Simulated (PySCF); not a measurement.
# C2H4NP: single-point calculation

System: C2H4NP, SMILES CNC#P.
Method: CAM-B3LYP/pc-1, RKS (PySCF 2.14.0).

The geometry comes from this level: GFN2-xTB.

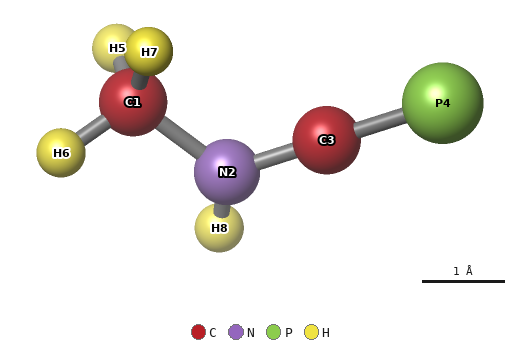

**Figure 1.** The input geometry (ball-and-stick view, seen at a tilt; atoms are numbered from 1 in the order of the input). Bond lengths as drawn: C–H 1.09 to 1.10 Å, C–N 1.32 to 1.45 Å, C–P 1.56 Å and H–N 1.01 Å.

## Input file (run.py)
```python
from pyscf import gto, dft

mol = gto.M(
    atom='start.xyz',
    spin=0,
    verbose=3,
    basis='pc-1',
    max_memory=1860,
)

calc0 = dft.RKS(mol)
calc0.xc = 'cam-b3lyp'
calc0.grids.level = 4
calc0.conv_tol = 1e-10
calc0.kernel()
if not calc0.converged:
    calc0 = calc0.newton().run(calc0.mo_coeff, calc0.mo_occ)

e_final = calc0.e_tot
print('E = %.10f Eh' % e_final)
```

## File start.xyz
```
8

C     -0.333490     0.889630    -0.205690
N     -0.294710    -0.438270     0.365690
C      0.764800    -1.209090     0.238460
P      2.067600    -2.063180     0.149730
H     -0.704830     0.885940    -1.237000
H     -0.982170     1.524040     0.400040
H      0.673970     1.302180    -0.201210
H     -1.191170    -0.891260     0.489990
```

Run as:
```bash
OMP_NUM_THREADS=1 python run.py
```

## Log
```
converged SCF energy = -474.581851521632
E = -474.5818515216 Eh
```

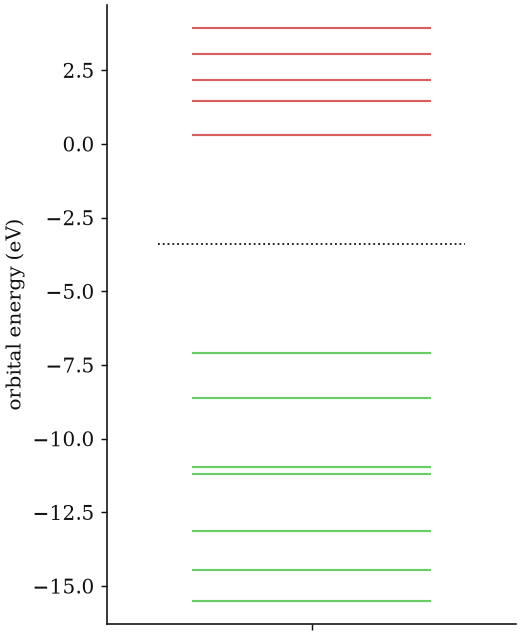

**Figure 2.** Orbital energies near the frontier; the dotted line parts filled from empty levels, and levels within 0.02 eV of each other stand side by side. Highest filled −7.11 eV, lowest empty 0.32 eV, 7.43 eV apart.

## Results in brief

```tsv
quantity	value
outcome	converged
total energy	−474.581852 hartree
basis functions	80
HOMO	−7.11 eV
LUMO	0.32 eV
dipole moment	3.29 D
hardware	1 thread of Arm Neoverse V2, 24 GiB of memory available, shared host
wall time	17 s
peak memory	0.39 GiB
```
